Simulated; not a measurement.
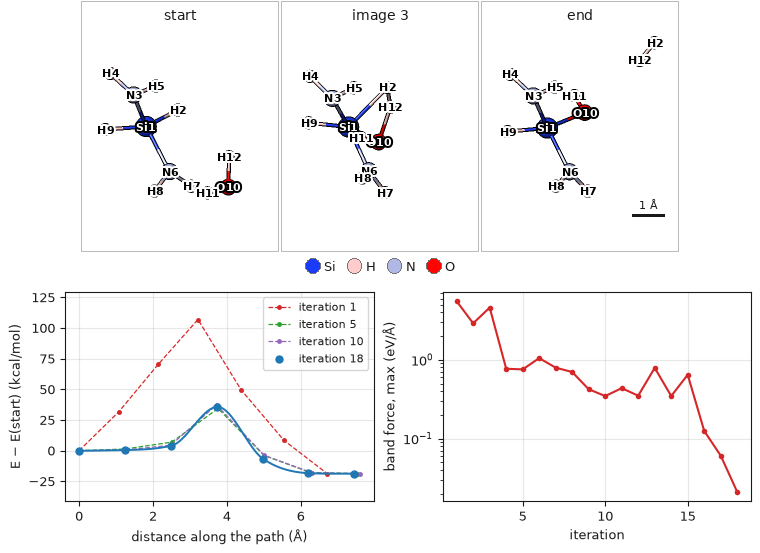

A nudged-elastic-band calculation for SiN2H8O. Images are numbered from 0 (start) to 6 (end). The plot follows the band through its iterations. The picture is a ball-and-stick view, seen from a free direction.

Level of theory: RKS PBE0-D4/6-31G* in the program. Set-up: 5 movable images; climbing image; force threshold 0.03 eV/Å; iteration limit 60; starting path through a guess of the saddle point.

> Judge this run.

The result is final at these settings. The band converged in 18 iterations. The largest component of the band force went from 5.5 to 0.021 eV/Å. The climbing image converged on the top of the path. Its vibrational analysis gives one imaginary mode (1276i cm⁻¹), as a transition state must have. The first iteration put the highest image at 107.0 kcal/mol. The energy climbs by 35.7 kcal/mol to image 3 and then falls by 54.4 kcal/mol, so the end point sits at −18.7 kcal/mol.

Cost: 5.5 min on 1 thread of Arm Neoverse V1, with other jobs on the host, peak memory 0.15 GiB.
